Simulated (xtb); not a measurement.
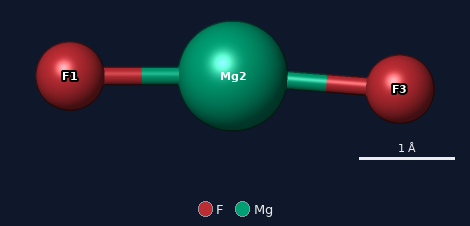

Fig. 1: The starting structure (ball-and-stick view, seen at an oblique angle; atoms are numbered from 1 in the order of the input). Sticks mark near contacts.

# MgF2: geometry relaxation (part 1 of 2)

MgF2, SMILES [F][Mg][F], computed with GFN2-xTB (xtb 6.7.1 later snapshot).

**Input file (coord)**
```
$coord
     -2.659090321745      1.360413837118     -1.337510356488  f
     -0.060490133249      0.081636168584      0.136060280973  mg
      2.648337780096     -1.505525906228      1.264226777375  f
$end
```

**File .CHRG**
```
0
```

**File .UHF**
```
0
```

Command:
```bash
xtb coord --ohess crude > coord.out 2> xtb.err
```

**Output**
```
* xtb version 6.7.1
   ID    Z sym.   atoms
    1    9 f      1, 3
    2   12 mg     2

           -------------------------------------------------
          |                Calculation Setup                |
           -------------------------------------------------

          program call               : xtb coord --ohess crude
          coordinate file            : coord
          omp threads                :                     1

           -------------------------------------------------
          |                 G F N 2 - x T B                 |
           -------------------------------------------------

      * Hamiltonian:
        H0-scaling (s, p, d)           1.850000    2.230000    2.230000
        zeta-weighting                 0.500000
      * Dispersion:
        s8                             2.700000
        a1                             0.520000
        a2                             5.000000
        s9                             5.000000
      * Repulsion:
        kExp                           1.500000    1.000000
        rExp                           1.000000
      * Coulomb:
        alpha                          2.000000
        third order                    shell-resolved
        anisotropic                    true
        a3                             3.000000
        a5                             4.000000
        cn-shift                       1.200000
        cn-exp                         4.000000
        max-rad                        5.000000

          ...................................................
          :                      SETUP                      :
          :.................................................:
          :  # basis functions                  18          :
          :  # atomic orbitals                  17          :
          :  # shells                            7          :
          :  # electrons                        16          :
          :  max. iterations                   250          :
          :  Hamiltonian                  GFN2-xTB          :
          :  restarted?                      false          :
          :  GBSA solvation                  false          :
          :  PC potential                    false          :
          :  electronic temp.          300.0000000     K    :
          :  accuracy                    1.0000000          :
          :  -> integral cutoff          0.2500000E+02      :
          :  -> integral neglect         0.1000000E-07      :
          :  -> SCF convergence          0.1000000E-05 Eh   :
          :  -> wf. convergence          0.1000000E-03 e    :
          :  Broyden damping             0.4000000          :
          :  net charge                          0          :
          :  unpaired electrons                  0          :
          ...................................................

 iter      E             dE          RMSdq      gap      omega  full diag
   1     -9.0125410 -0.901254E+01  0.220E+01    0.75       0.0  T
   2     -9.6968075 -0.684266E+00  0.121E+01    9.39       1.0  T
   3    -10.1165590 -0.419752E+00  0.142E+01    2.61       1.0  T
   4     -9.9417732  0.174786E+00  0.190E+01    4.90       1.0  T
   5     -9.9874299 -0.456568E-01  0.791E+00    4.47       1.0  T
   6    -10.1074611 -0.120031E+00  0.240E+00    2.88       1.0  T
   7    -10.1178352 -0.103741E-01  0.129E+00    2.65       1.0  T
   8    -10.1211848 -0.334968E-02  0.566E-01    2.53       1.0  T
   9    -10.1222532 -0.106831E-02  0.154E-01    2.44       1.0  T
  10    -10.1223271 -0.739581E-04  0.104E-01    2.42       1.0  T
  11    -10.1223483 -0.211571E-04  0.432E-02    2.41       1.3  T
  12    -10.1223509 -0.265558E-05  0.627E-03    2.40       9.2  T
  13    -10.1223509 -0.363539E-08  0.478E-03    2.40      12.1  T
  14    -10.1223510 -0.264967E-07  0.220E-04    2.40     262.8  T
  15    -10.1223510  0.507292E-10  0.479E-04    2.40     120.4  T

   *** convergence criteria satisfied after 15 iterations ***

         #    Occupation            Energy/Eh            Energy/eV
      -------------------------------------------------------------
         1        2.0000           -0.8150413             -22.1784
         2        2.0000           -0.8051452             -21.9091
         3        2.0000           -0.5320721             -14.4784
         4        2.0000           -0.5059250             -13.7669
         5        2.0000           -0.5059221             -13.7668
         6        2.0000           -0.5003320             -13.6147
         7        2.0000           -0.5003209             -13.6144
         8        2.0000           -0.4970133             -13.5244 (HOMO)
         9                         -0.4086712             -11.1205 (LUMO)
        10                         -0.0840899              -2.2882
        11                         -0.0830370              -2.2596
        12                         -0.0116189              -0.3162
        13                         -0.0116059              -0.3158
       ...                                ...                  ...
        17                          1.1288416              30.7173
      -------------------------------------------------------------
                  HL-Gap            0.0883421 Eh            2.4039 eV
             Fermi-level           -0.4528422 Eh          -12.3225 eV

 SCC (total)                   0 d,  0 h,  0 min,  0.002 sec
 SCC setup                      ...        0 min,  0.000 sec (  2.333%)
 Dispersion                     ...        0 min,  0.000 sec (  0.715%)
 classical contributions        ...        0 min,  0.000 sec (  0.163%)
 integral evaluation            ...        0 min,  0.000 sec ( 11.556%)
 iterations                     ...        0 min,  0.001 sec ( 67.318%)
 molecular gradient             ...        0 min,  0.000 sec ( 15.160%)
 printout                       ...        0 min,  0.000 sec (  2.210%)

         :::::::::::::::::::::::::::::::::::::::::::::::::::::
         ::                     SUMMARY                     ::
         :::::::::::::::::::::::::::::::::::::::::::::::::::::
         :: total energy             -10.111739217065 Eh    ::
         :: gradient norm              0.019400483496 Eh/a0 ::
         :: HOMO-LUMO gap              2.403912207910 eV    ::
         ::.................................................::
         :: SCC energy               -10.122350970300 Eh    ::
         :: -> isotropic ES            0.116327486198 Eh    ::
         :: -> anisotropic ES          0.006397543481 Eh    ::
         :: -> anisotropic XC         -0.002736137511 Eh    ::
         :: -> dispersion             -0.000658294750 Eh    ::
         :: repulsion energy           0.010611753235 Eh    ::
         :: add. restraining           0.000000000000 Eh    ::
         :: total charge               0.000000000000 e     ::
         :::::::::::::::::::::::::::::::::::::::::::::::::::::

      -----------------------------------------------------------
     |                   =====================                   |
     |                        A N C O P T                        |
     |                   =====================                   |
     |               Approximate Normal Coordinate               |
     |                Rational Function Optimizer                |
      -----------------------------------------------------------

          ...................................................
          :                      SETUP                      :
          :.................................................:
          :   optimization level             crude          :
          :   max. optcycles                   200          :
          :   ANC micro-cycles                  20          :
          :   degrees of freedom                 3          :
          :.................................................:
          :   RF solver                   davidson          :
          :   write xtbopt.log                true          :
          :   linear?                        false          :
          :   energy convergence         0.5000000E-03 Eh   :
          :   grad. convergence          0.1000000E-01 Eh/α :
          :   maximum RF displ.          1.0000000          :
          :   Hlow (freq-cutoff)         0.1000000E-01      :
          :   Hmax (freq-cutoff)         5.0000000          :
          :   S6 in model hess.         20.0000000          :
          ...................................................

generating ANC from exact Hessian ...
Using Lindh-Hessian (1995)
 Shifting diagonal of input Hessian by    0.0000000000000000
 Lowest  eigenvalues of input Hessian
    0.000000    0.000000    0.000000    0.000000    0.000000    0.000000
    0.106469    0.492761    1.473271
 Highest eigenvalues
    0.000000    0.000000    0.000000    0.106469    0.492761    1.473271

........................................................................
.............................. CYCLE    1 ..............................
........................................................................

 iter      E             dE          RMSdq      gap      omega  full diag
   1    -10.1223510 -0.101224E+02  0.347E-04    2.40       0.0  T
   2    -10.1223510  0.160414E-09  0.230E-04    2.40     251.4  T
   3    -10.1223510 -0.258272E-09  0.178E-04    2.40     323.5  T
     SCC iter.                  ...        0 min,  0.000 sec
     gradient                   ...        0 min,  0.000 sec
 * total energy  :   -10.1117392 Eh     change       -0.9728751E-10 Eh
   gradient norm :     0.0194003 Eh/α   predicted     0.0000000E+00 (-100.00%)
   displ. norm   :     0.0343950 α      lambda       -0.6022600E-03
   maximum displ.:     0.0320503 α      in ANC's #2, #1, #3, ...

........................................................................
.............................. CYCLE    2 ..............................
........................................................................

 iter      E             dE          RMSdq      gap      omega  full diag
   1    -10.1238511 -0.101239E+02  0.106E-01    2.45       0.0  T
   2    -10.1238283  0.227228E-04  0.189E-01    2.41       1.0  T
   3    -10.1238708 -0.424883E-04  0.136E-01    2.42       1.0  T
   4    -10.1238620  0.877919E-05  0.851E-02    2.42       1.0  T
   5    -10.1238833 -0.212049E-04  0.174E-02    2.43       3.3  T
   6    -10.1238846 -0.133473E-05  0.773E-04    2.43      74.7  T
   7    -10.1238846 -0.623169E-09  0.387E-04    2.43     149.0  T
   8    -10.1238846 -0.259991E-09  0.172E-05    2.43    3357.0  T
     SCC iter.                  ...        0 min,  0.001 sec
     gradient                   ...        0 min,  0.000 sec
 * total energy  :   -10.1122767 Eh     change       -0.5374494E-03 Eh
   gradient norm :     0.0151352 Eh/α   predicted    -0.3014856E-03 ( -43.90%)
   displ. norm   :     0.1213452 α      lambda       -0.1647413E-02
   maximum displ.:     0.1119461 α      in ANC's #2, #1, #3, ...

........................................................................
.............................. CYCLE    3 ..............................
........................................................................

 iter      E             dE          RMSdq      gap      omega  full diag
   1    -10.1287065 -0.101287E+02  0.392E-01    2.62       0.0  T
   2    -10.1285274  0.179111E-03  0.643E-01    2.46       1.0  T
   3    -10.1289451 -0.417653E-03  0.479E-01    2.50       1.0  T
   4    -10.1289170  0.280247E-04  0.230E-01    2.49       1.0  T
   5    -10.1290928 -0.175780E-03  0.393E-02    2.53       1.5  T
   6    -10.1290988 -0.600118E-05  0.334E-03    2.54      17.3  T
   7    -10.1290988 -0.221296E-08  0.251E-03    2.54      23.0  T
   8    -10.1290988 -0.933989E-08  0.252E-04    2.54     229.2  T
   9    -10.1290988 -0.288782E-10  0.807E-05    2.54     715.8  T
     SCC iter.                  ...        0 min,  0.001 sec
     gradient                   ...        0 min,  0.000 sec
 * total energy  :   -10.1129290 Eh     change       -0.6523824E-03 Eh
   gradient norm :     0.0055777 Eh/α   predicted    -0.8358354E-03 (  28.12%)
   displ. norm   :     0.0262726 α      lambda       -0.1193373E-03
   maximum displ.:     0.0252859 α      in ANC's #2, #3, #1, ...

........................................................................
.............................. CYCLE    4 ..............................
........................................................................

 iter      E             dE          RMSdq      gap      omega  full diag
   1    -10.1279292 -0.101279E+02  0.763E-02    2.50       0.0  T
   2    -10.1279186  0.106580E-04  0.140E-01    2.54       1.0  T
   3    -10.1279437 -0.251099E-04  0.980E-02    2.53       1.0  T
   4    -10.1279397  0.399546E-05  0.617E-02    2.53       1.0  T
   5    -10.1279503 -0.105858E-04  0.111E-02    2.52       5.2  T
   6    -10.1279508 -0.526428E-06  0.645E-04    2.52      89.5  T
   7    -10.1279508 -0.565082E-09  0.253E-04    2.52     228.3  T
     SCC iter.                  ...        0 min,  0.000 sec
     gradient                   ...        0 min,  0.000 sec
 * total energy  :   -10.1129805 Eh     change       -0.5145880E-04 Eh
   gradient norm :     0.0009071 Eh/α   predicted    -0.5970983E-04 (  16.03%)
   displ. norm   :     0.0116974 α      lambda       -0.6654557E-05
   maximum displ.:     0.0107725 α      in ANC's #1, #2, #3, ...

   *** GEOMETRY OPTIMIZATION CONVERGED AFTER 4 ITERATIONS ***

------------------------------------------------------------------------
 total energy gain   :        -0.0012413 Eh       -0.7789 kcal/mol
 total RMSD          :         0.0752882 a0        0.0398 Å
 total power (kW/mol):        -0.8147521 (step) -680.1416 (real)
------------------------------------------------------------------------

 ANCopt (total)                0 d,  0 h,  0 min,  0.005 sec
 optimizer setup                ...        0 min,  0.000 sec (  1.454%)
 model hessian                  ...        0 min,  0.000 sec (  0.610%)
 ANC generation                 ...        0 min,  0.000 sec (  0.636%)
 coordinate transformation      ...        0 min,  0.000 sec (  0.346%)
 single point calculation       ...        0 min,  0.004 sec ( 87.164%)
 optimization log               ...        0 min,  0.000 sec (  3.605%)
 hessian update                 ...        0 min,  0.000 sec (  0.244%)
 rational function              ...        0 min,  0.000 sec (  3.176%)

================
 final structure:
================
$coord
       -2.60001069192048        1.32156306963245       -1.31970194327095      f
       -0.03902878061247        0.08267586217320        0.16685026678682      mg
        2.56779679763495       -1.46771483233165        1.21562837834413      f
$end

 Bond Distances (Angstroems)
 ---------------------------
F1-Mg2=1.6986        Mg2-F1=1.6986        Mg2-F3=1.6983        F3-Mg2=1.6983
 Mg F  Rav=1.6984 sigma=0.0002  Rmin=1.6983  Rmax=1.6986     2

 selected bond angles (degree)
 --------------------
F3-Mg2-F1=170.36

 selected dihedral angles (degree)
 ---------------------------------

           -------------------------------------------------
          |                Final Singlepoint                |
           -------------------------------------------------
```

The xtb run behind this (3 atoms in its input) needed 0.05 s (wall time) on one thread of Arm Neoverse V1. The host was shared with other jobs, which can slow a run.
